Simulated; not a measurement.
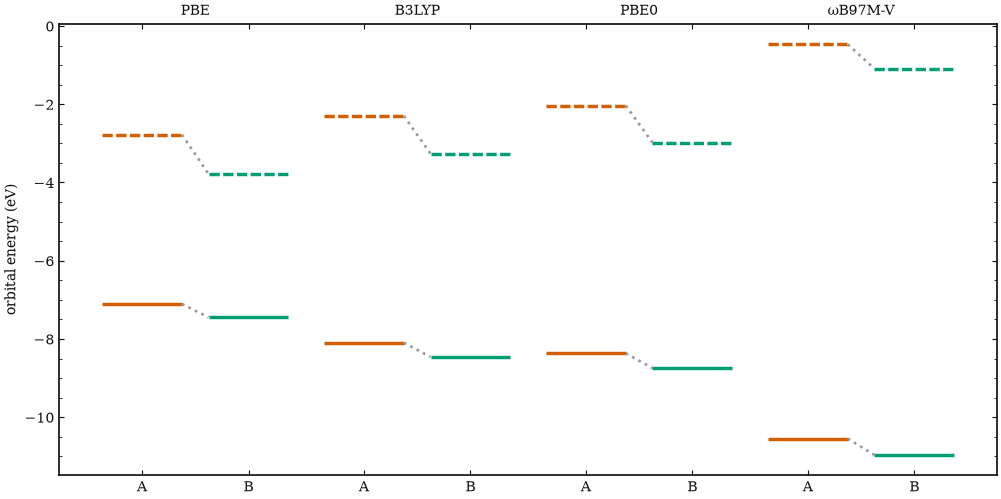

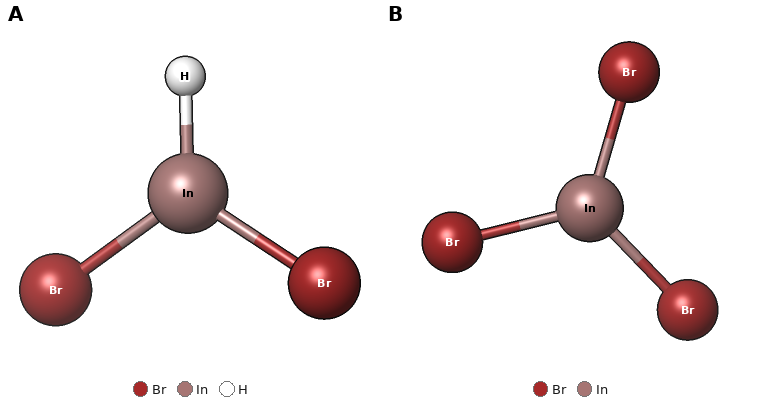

One change: A, InHBr₂ (SMILES [Br][InH][Br]), becomes B, InBr₃ (SMILES [Br][In]([Br])[Br]). H on In is replaced by Br. HOMO (solid) and LUMO (dashed) computed in def2-TZVPP at PBE0-D4/def2-TZVP geometries, both minima by their frequencies, gas phase.

### What does the change do to HOMO and LUMO?

PBE: the HOMO falls by 0.34 eV, the LUMO falls by 1.00 eV, and the separation goes from 4.33 to 3.66 eV. B3LYP: the HOMO falls by 0.37 eV, the LUMO falls by 0.97 eV, and the separation goes from 5.80 to 5.20 eV. PBE0: the HOMO falls by 0.38 eV, the LUMO falls by 0.95 eV, and the separation goes from 6.33 to 5.77 eV. ωB97M-V: the HOMO falls by 0.42 eV, the LUMO falls by 0.62 eV, and the separation goes from 10.08 to 9.87 eV.

### Do the functionals agree on the effect?

They agree on the direction for both levels; the HOMO shift lies between −0.42 and −0.34 eV and the LUMO shift between −1.00 and −0.62 eV, while the separations themselves differ by up to 6.2 eV between functionals.

Caveats: core potentials past krypton; spin-orbit coupling is left out, and with In it can shift these values.
